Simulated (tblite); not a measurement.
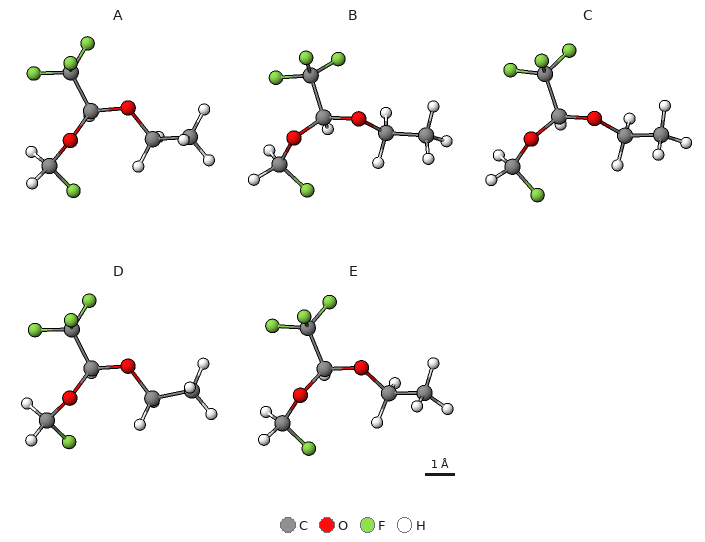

5 geometries from one relaxation of C$_{5}$H$_{8}$F$_{4}$O$_{2}$, in shuffled order. A ball-and-stick model, seen face on.

Method: GFN2-xTB geometry optimisation, gas phase (tblite 0.8.0). 

> Order the frames from highest to lowest energy.

B, C, E, A, D. They are steps 0, 32, 51, 82, 145, at +0.902 eV, +0.116 eV, +0.064 eV, +0.017 eV relative to the last. The energy falls by 0.902 eV in 145 geometry steps. The largest move after the best rigid fit is that of an H atom, 1.15 Å. By element the largest moves are H 1.15 Å, F 0.76 Å, O 0.59 Å, C 0.35 Å. Among the contacts that change: C–O 1.383 → 1.433 Å, C–F 1.392 → 1.345 Å, C–F 1.380 → 1.336 Å, C–O 1.408 → 1.367 Å. Among the angles between lasting bonds that change: C–O–C 108.6° → 116.7°, C–O–C 106.8° → 114.5°, F–C–F 114.7° → 107.9°. Groups turn about C–O by about 55°.

The GFN2-xTB geometry optimisation behind this (19 atoms in its input) took 3.8 s of wall time on one thread of AMD EPYC, with a peak memory of 0.18 GiB. The host was shared, so the time is rough.
